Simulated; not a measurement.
Geometry relaxation, with input and output: Hf4S8N (part 1 of 3)

The run: geometry relaxation of Hf4S8N (slab, 13 atoms in the cell). Method and program: DFT PBE+D3(BJ), scalar-relativistic, plane waves, PAW, PAW set soft_1, spin-polarised.

The input holds or restrains some coordinates. Forces given for the steps count only the free coordinates. Figures and captions count atoms from 1; the log counts them from 0 in places.

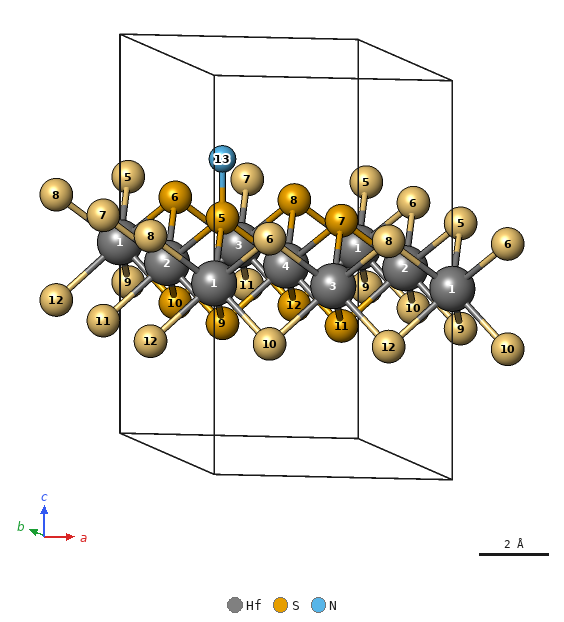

Fig. 1: The starting structure (ball-and-stick view of the cell of the calculation, with the vacuum cut short, seen slightly off an axis; neighbours outside the cell are drawn fainter; atoms are numbered from 1 in the order of the input). An atom can appear more than once, as a periodic image.

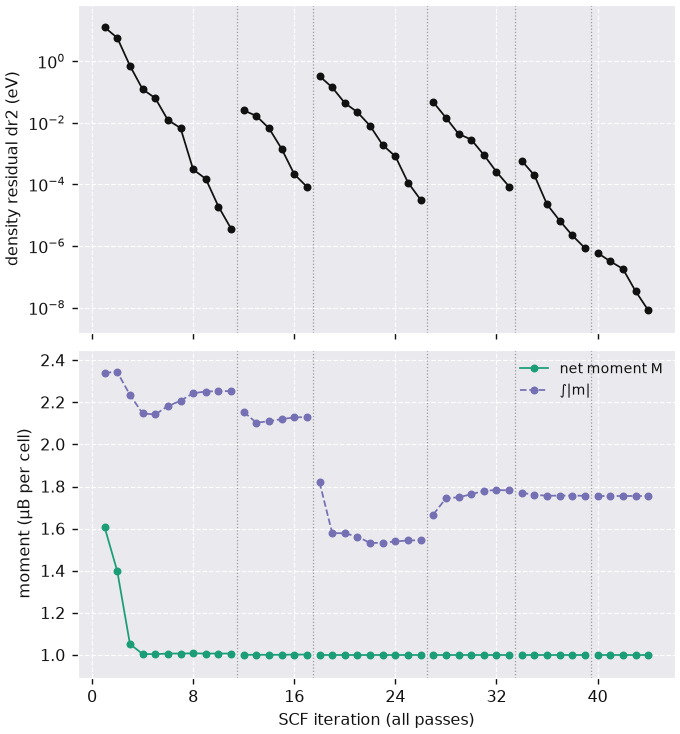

Fig. 2: Convergence of the self-consistent field: density residual dr2 and magnetic moment against the SCF iteration. The dotted lines part the SCF passes of the relaxation: geometry steps, rejected trials and re-solves on a re-selected basis. The 6 passes take 5 to 11 iterations each, 44 in all. The net moment goes from 1.6 to 1.0 μB per cell.

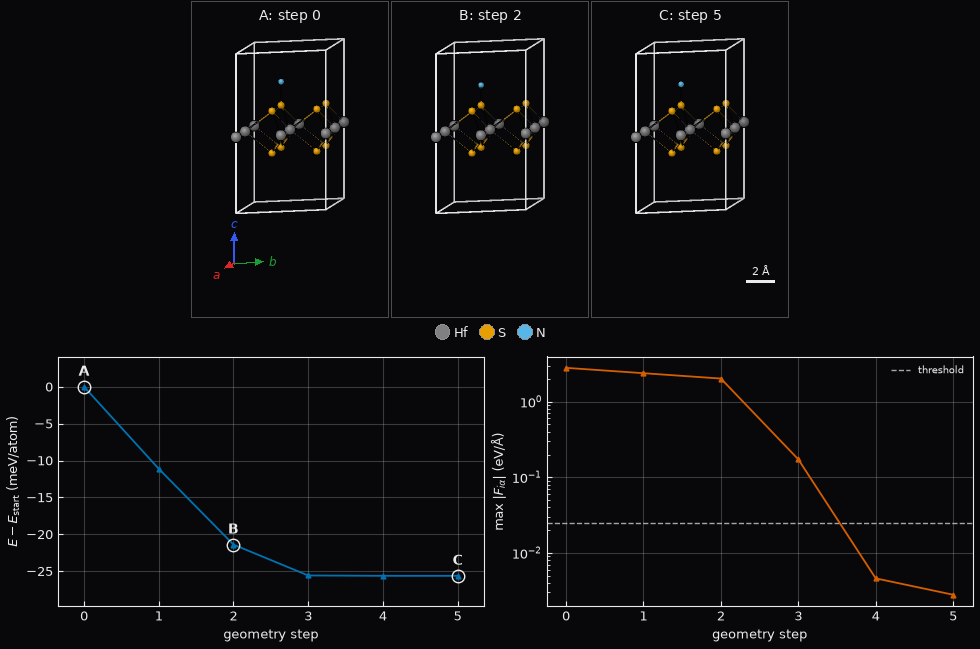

Fig. 3: Frames of the restrained relaxation (ball-and-stick view of the cell of the calculation, with the vacuum cut short, seen slightly off an axis) above the curves, on which the letters mark them (the first geometry is step 0 here and step 1 in the log).

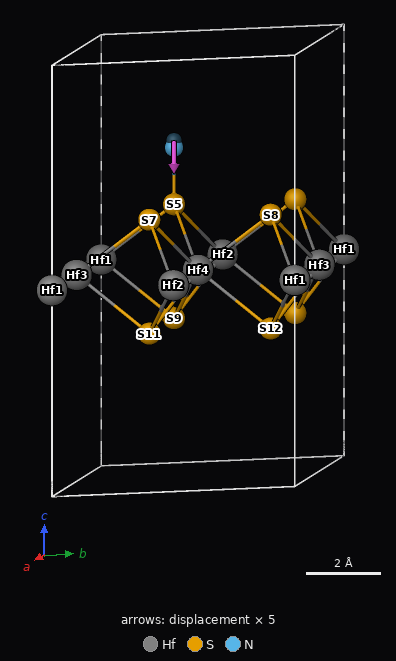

Fig. 4: Start (faint) and end (solid) with the displacements as pink arrows, magnified 5 times (ball-and-stick view of the cell of the calculation, with the vacuum cut short, seen slightly off an axis). The energy falls by 25.6 meV per atom in 5 geometry steps. Largest force component: 2.8 eV/Å at the start, 0.0028 eV/Å at the end. The atom that moves furthest is N13 (0.19 Å). S and Hf stay in place. The lattice vectors keep their values. Distances before and after: S5–N13 1.760 → 1.568 Å. (Atoms are counted from 1 in the order of the input.)

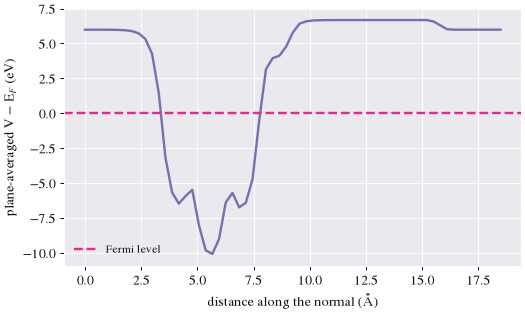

Fig. 5: Plane average of the electrostatic potential energy of an electron across the cell, from the Fermi level. The vacuum level lies 6.68 eV above the Fermi level on the upper side and 5.99 eV on the lower.

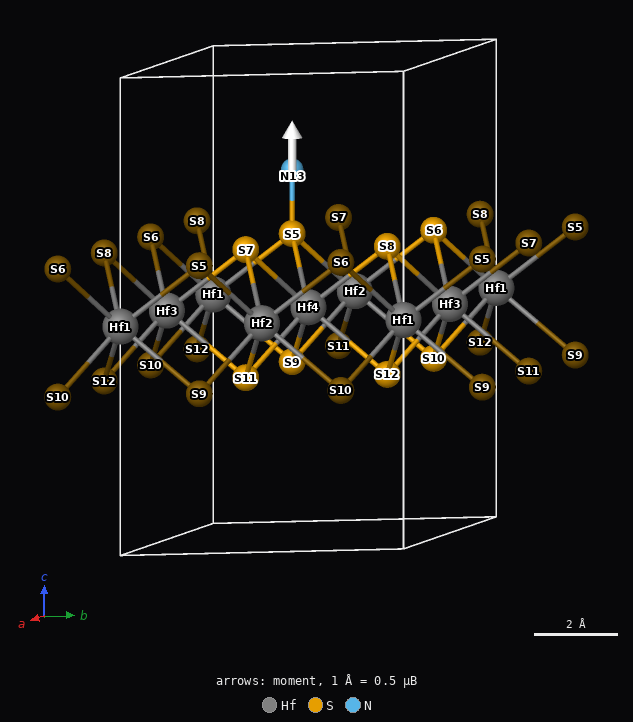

Fig. 6: Magnetic moments of the sites as white arrows (ball-and-stick view of the cell of the calculation, with the vacuum cut short, seen slightly off an axis; neighbours outside the cell are drawn fainter; atoms are numbered from 1 in the order of the input); small moments hardly show. The run is collinear, so the axis drawn is arbitrary. Site moments: N13 (0.60 μB). They are counted near the atoms and needn't add up to the moment of the cell.

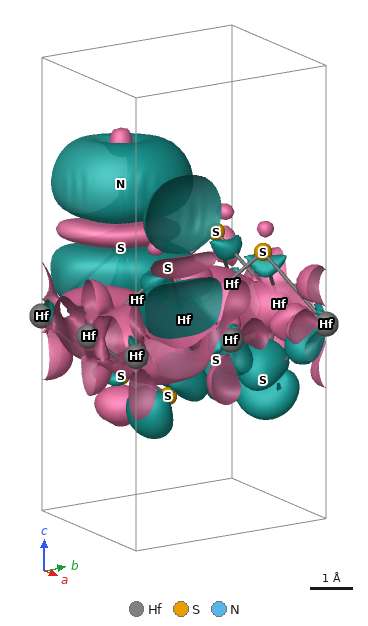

Fig. 7: Isosurfaces of the spin density (up minus down) at +0.003 (teal) and −0.003 e/Å³ (pink), seen slightly off an axis. Sticks mark near contacts. The spin density sits on N: +0.6 μB in one cell of 13 atoms: a single local moment. The cell of the calculation (13 atoms) carries 1.0 μB net. Core electrons are frozen (PAW), so the fields are smoothed inside the atomic spheres.

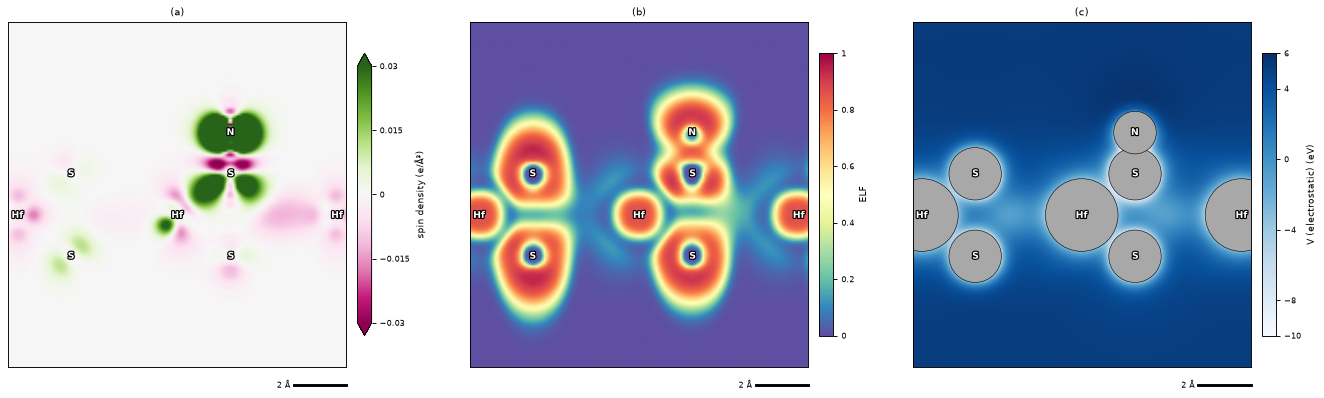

Fig. 8: (a) spin density (up minus down); (b) electron localisation function; (c) electrostatic potential (local pseudopotential plus Hartree) felt by an electron on the (110) plane of the calculation cell, a cut from vacuum to vacuum. Grey discs, where drawn, cover atomic cores. Atoms in the plane: Hf, S and N. S–N (1.57 Å): the ELF peaks at about 0.85 between the atoms, which marks localised, shared-pair bonding. Hf–S (2.56 Å): the ELF is about 0.35 at the midpoint (no shared pair; the contact is polar). The strong features right at Hf lie inside the PAW spheres (semicore, d or f shells) and say nothing about bonding. The spin density sits on N: +0.6 μB in one cell of 13 atoms: a single local moment. The cell of the calculation (13 atoms) carries 1.0 μB net.

These pictures come from the run below.

**Input file**
```yaml
crystal:
  lattice:
    - [7.025786096, -1.0e-10, 0.0]
    - [-3.5128930479, 6.0845092407, 0.0]
    - [0.0, 0.0, 18.6400024614]
  atoms:
    - { symbol: Hf, position: [0.0, 0.0, 0.2988197691] }
    - { symbol: Hf, position: [0.0, 0.5, 0.2988197691] }
    - { symbol: Hf, position: [0.5, 0.0, 0.2988197691] }
    - { symbol: Hf, position: [0.5, 0.5, 0.2988197691] }
    - { symbol: S, position: [0.1666666667, 0.3333333333, 0.3830472918] }
    - { symbol: S, position: [0.1666666667, 0.8333333333, 0.3830472918] }
    - { symbol: S, position: [0.6666666667, 0.3333333333, 0.3830472918] }
    - { symbol: S, position: [0.6666666667, 0.8333333333, 0.3830472918] }
    - { symbol: S, position: [0.1666666667, 0.3333333333, 0.2145922463] }
    - { symbol: S, position: [0.1666666667, 0.8333333333, 0.2145922463] }
    - { symbol: S, position: [0.6666666667, 0.3333333333, 0.2145922463] }
    - { symbol: S, position: [0.6666666667, 0.8333333333, 0.2145922463] }
    - { symbol: "N", position: [0.1666666667, 0.3333333333, 0.4774678802], spin: 3.0 }
basis:
  ecutwfc: 420
kpoints:
  mp_grid: { grid: [6, 6, 1] }
hamiltonian:
  xc: pbe
  pseudopotentials: { kind: paw, paw: { folder: soft_1 } }
  dispersion: d3bj
scf:
  occupations: { method: gaussian, width: 0.05 }
output:
  forces: true
  eigenvalues: true
  populations: true
  write_density: true
  write_potential: true
  elf: true
  volumetric_format: npy
magnetization:
  spin_polarized: true
relax:
  adjacent_minimum: "off"
  f_tol: 0.025
  max_steps: 16
  constraints:
    - { sites: [0, 1, 2, 3, 4, 5, 6, 7, 8, 9, 10, 11] }
    - { sites: [12], fix: xy }
efield:
  axis: 3
  dipole_correction: true
  ramp_width: 0.04
```

Command:
```bash
dft run input.yaml --threads 2 --pin off --max-ram 6144MiB --backend cpu --events-out ev --progress --plain --runs-dir out
```

**What the program printed**
```
Engine: dft, aarch64-unknown-linux-gnu
Pseudopotentials: kind: paw
Pseudopotential: Hf, paw, valence charge 26, recommended cutoff 420 eV (normal), [file]
Pseudopotential: S, paw, valence charge 6, recommended cutoff 420 eV (normal), [file]
Pseudopotential: N, paw, valence charge 5, recommended cutoff 420 eV (normal), [file]
Functional definition: PBE
  parameter kappa = 0.804
  parameter beta = 0.06672455060314922
  exchange = pbe_x(kappa = kappa, mu = beta*pi^2/3)
  correlation = pbe_c(beta = beta)
Crystal: 13 atoms, lattice volume = 796.831 Å³
Basis set: ecut = 420 eV, 15537 PW (Γ), exchange–correlation on 96×96×250 points (8 copies of the dense FFT grid, shifted against one another)
Bands: 96, of which v1, the nominal top of the filled ones, is band 79 counted from 1 (78 counted from 0)
Symmetry: 6 space group operations
k-points: 7 of 36 (time reversal used)
Non-local potential: Hf, projectors of the file, l = 0: 3, l = 1: 2, l = 2: 2, l = 3: 3
Non-local potential: S, projectors of the file, l = 0: 2, l = 1: 2, l = 2: 1
Non-local potential: N, projectors of the file, l = 0: 2, l = 1: 2, l = 2: 1
PAW form: soft (Blöchl's): semilocal exchange-correlation on the pseudo side does not see the compensation charge
PAW one-centre angular grid: Hf, 590 points (default); XC on 64 Gauss nodes
PAW one-centre angular grid: S, 110 points (default); XC on 64 Gauss nodes
PAW one-centre angular grid: N, 110 points (default); XC on 64 Gauss nodes
Initial density: superposition of atomic densities (neutral atoms: chi_scale 0, normalization atom)
Starting moments: Σ|m| = 3 μB on 1 of 13 sites
Initial wavefunctions: pseudopotential atomic-orbital guess
Functional: x = pbe(κ = 0.804, μ = 0.2195149727645171), c = pbe(β = 0.06672455060314922)
```

Run time: the PBE+D3(BJ) relaxation behind this (13 atoms in its input) took 13 min of wall time on 2 threads of Arm Neoverse N1, with a peak memory of 1.7 GiB. The host was shared with other jobs. The program was a development build.
